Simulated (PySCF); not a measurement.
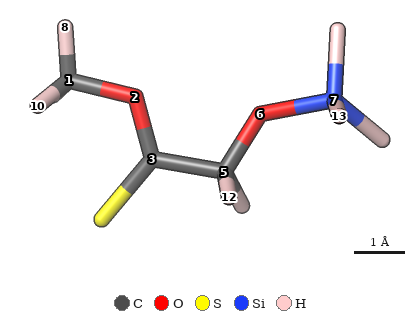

Figure 1. The input geometry (stick view, seen at a tilt; atoms are numbered from 1 in the order of the input).

**C₃H₈O₂SSi: NMR shielding calculation**

C₃H₈O₂SSi, SMILES COC(=S)CO[SiH3], computed with GIAO revPBE/pcSseg-1 NMR shielding, non-relativistic, gas phase (PySCF 2.14.0).

The geometry comes from this level: GFN2-xTB. Figures and captions count atoms from 1; the log counts them from 0 in places.

The input
```
{"job": {"kind": "nmr", "xc": "revPBE", "basis": "pcSseg-1", "pop": true}, "charge": 0, "multiplicity": 1}
C     -2.745876    -0.157203     0.264141
O     -1.350388     0.005473     0.099403
C     -0.764674    -0.650065    -0.877890
S     -1.523858    -1.653813    -1.912984
C      0.724353    -0.421526    -0.969381
O      1.130681     0.623267    -0.161509
Si     2.621205     1.020807     0.345485
H     -3.021539     0.440291     1.129773
H     -3.278880     0.186575    -0.626191
H     -2.990210    -1.210360     0.426679
H      0.978497    -0.226059    -2.020358
H      1.222263    -1.361232    -0.688053
H      3.225017    -0.093284     1.082688
H      3.492088     1.341116    -0.789066
H      2.276909     2.164002     1.169695
```

The first line tells a small driver script what to run in PySCF; the rest is the geometry in Å.

Launch command:
```bash
OMP_NUM_THREADS=1 python <driver script> task.json out
```

What the program printed
```
coarse grid: 13640 points
cycle   1  E = -956.7594334025  dE =  8.632e-01  |g| = 8.742e-01  |ddm| = 3.578e+00
cycle   2  E = -956.1931808789  dE =  5.663e-01  |g| = 1.917e+00  |ddm| = 2.833e+00
cycle   3  E = -956.8900056211  dE = -6.968e-01  |g| = 2.191e-01  |ddm| = 2.327e+00
cycle   4  E = -956.8921668774  dE = -2.161e-03  |g| = 1.982e-01  |ddm| = 4.359e-01
cycle   5  E = -956.9020377090  dE = -9.871e-03  |g| = 6.205e-02  |ddm| = 2.537e-01
cycle   6  E = -956.9029701292  dE = -9.324e-04  |g| = 9.909e-03  |ddm| = 7.523e-02
cycle   7  E = -956.9029915792  dE = -2.145e-05  |g| = 1.831e-03  |ddm| = 1.129e-02
cycle   8  E = -956.9029920036  dE = -4.244e-07  |g| = 1.310e-03  |ddm| = 3.020e-03
final grid: 122688 points
cycle   9  E = -956.9885863864  dE =  1.700e-05  |g| = 2.482e-02  |ddm| = 3.850e-02
cycle  10  E = -956.9881754262  dE =  4.110e-04  |g| = 5.225e-02  |ddm| = 5.087e-02
cycle  11  E = -956.9886944759  dE = -5.190e-04  |g| = 4.780e-03  |ddm| = 3.816e-02
cycle  12  E = -956.9886998454  dE = -5.369e-06  |g| = 9.174e-04  |ddm| = 4.423e-03
cycle  13  E = -956.9886999213  dE = -7.588e-08  |g| = 6.278e-04  |ddm| = 1.403e-03
cycle  14  E = -956.9887000304  dE = -1.092e-07  |g| = 1.520e-04  |ddm| = 8.291e-04
cycle  15  E = -956.9887000356  dE = -5.193e-09  |g| = 5.773e-05  |ddm| = 1.807e-04
cycle  16  E = -956.9887000362  dE = -6.085e-10  |g| = 6.609e-06  |ddm| = 5.378e-05
```

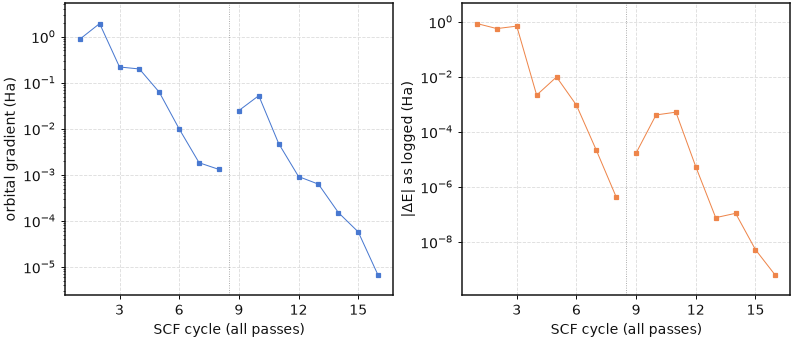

Figure 2. Convergence of the self-consistent field: orbital gradient and size of the energy change against the SCF cycle. The dotted line marks the change from a coarse to the final integration grid. The first 8 cycles use a coarse grid, the final grid takes over at cycle 9, and the field converges after 16 cycles in all.

```
converged SCF energy = -956.9887000362

GIAO shielding tensors (ppm)
atom      isotropic    diamagn.    paramagn.     s11        s22        s33       span
  0 C      122.722     242.322    -119.600     92.804    110.066    165.296     72.492
  1 O       44.333     401.094    -356.761   -230.916     88.938    274.977    505.893
  2 C      -33.824     253.955    -287.779   -182.395      6.214     74.709    257.103
  3 S      141.559    1057.509    -915.951   -321.742     18.263    728.156   1049.898
  4 C      105.999     243.919    -137.920     81.986     88.415    147.597     65.611
  5 O      309.016     400.848     -91.831    260.618    327.548    338.883     78.265
  6 Si     378.696     881.275    -502.579    331.210    338.681    466.197    134.987
  7 H       27.376      28.737      -1.360     23.790     26.599     31.740      7.949
  8 H       27.453      27.722      -0.269     23.716     25.287     33.357      9.641
  9 H       27.281      27.987      -0.706     23.361     25.466     33.016      9.655
 10 H       26.507      28.710      -2.203     21.179     26.937     31.405     10.225
 11 H       26.833      29.732      -2.899     22.320     27.507     30.671      8.351
 12 H       26.699      29.672      -2.973     23.682     24.959     31.455      7.772
 13 H       26.658      28.815      -2.157     23.472     24.710     31.793      8.321
 14 H       26.772      30.279      -3.506     22.840     25.563     31.914      9.075
```

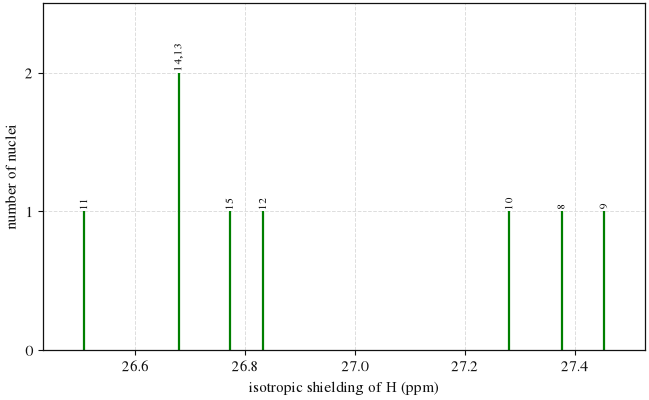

Figure 3. Isotropic shieldings of the hydrogen nuclei in this fixed geometry, labelled by atom number; shielding grows to the right, so chemical shift grows to the left. The least shielded is H11 (26.5 ppm), the most shielded H9 (27.5 ppm).

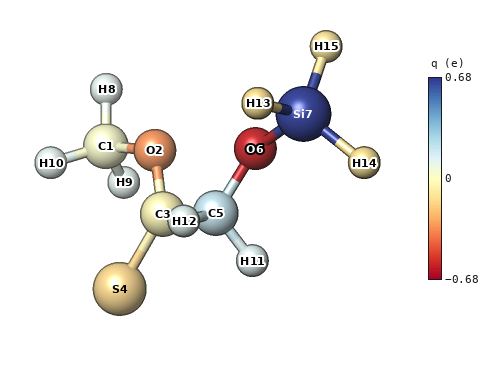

Figure 4. Mulliken charges, as the colour of each atom (ball-and-stick view, seen at a tilt; atoms are numbered from 1 in the order of the input; Mulliken charges depend strongly on the basis). By element: C −0.03 to +0.20, O −0.58 to −0.34, S −0.16, Si +0.65 and H −0.12 to +0.12 e.

Results in brief

| quantity | value |
| --- | --- |
| outcome | converged |
| total energy | −956.988700 hartree |
| HOMO | −5.35 eV |
| LUMO | −2.11 eV |
| dipole moment | 1.73 D |
| isotropic shielding, C | −33.8 to 122.7 ppm |
| isotropic shielding, O | 44.3 to 309.0 ppm |
| isotropic shielding, S | 141.6 ppm |
| isotropic shielding, Si | 378.7 ppm |
| isotropic shielding, H | 26.5 to 27.5 ppm |
| hardware | 1 CPU thread, shared host |
| wall time | 34 s |
| peak memory | 0.74 GiB |

Settings chosen away from the usual ones: revPBE/pcSseg-1.

Hardware used: one thread of Arm Neoverse V1. The machine was shared with other jobs.
